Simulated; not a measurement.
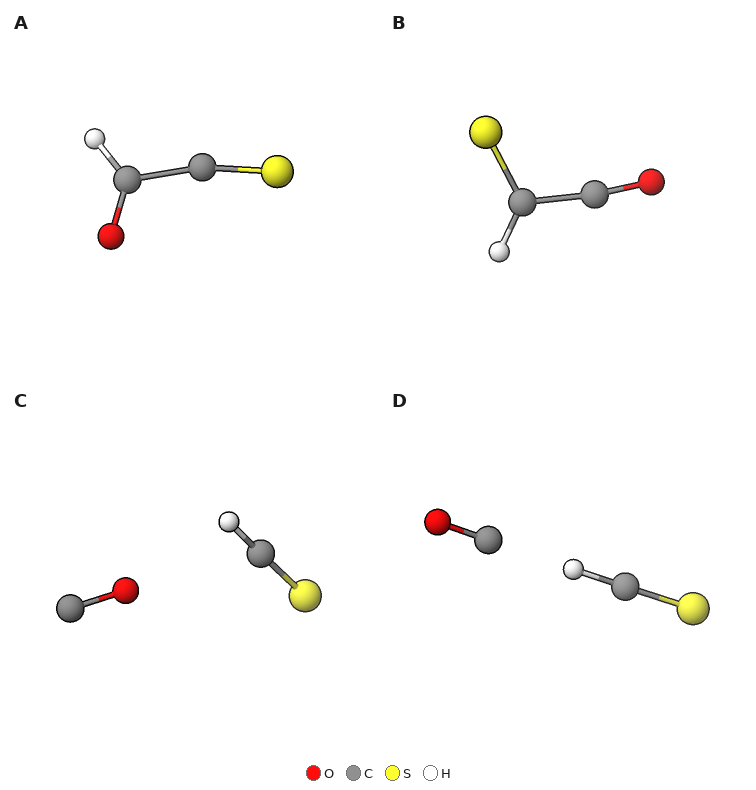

4 stationary structures of one formula. The species has charge +1 and is a spin singlet. Geometries: PBE-D4/def2-SVP. Electronic energies: PBE-D4/def2-SVP, without zero-point energy. No frequency run is at hand to confirm each as a minimum.

**Rank them by energy, lowest first.**

B is lowest (Cs); A lies 0.519 eV above it (Cs), D lies 0.561 eV above it (C∞v), C lies 0.885 eV above it (Cs).

Cost: 4 timed runs behind this (inputs of 5 atoms) took 11 to 34 s of wall time each, on 2 threads of Arm Neoverse V1. The hosts were shared, and the program was a development build.
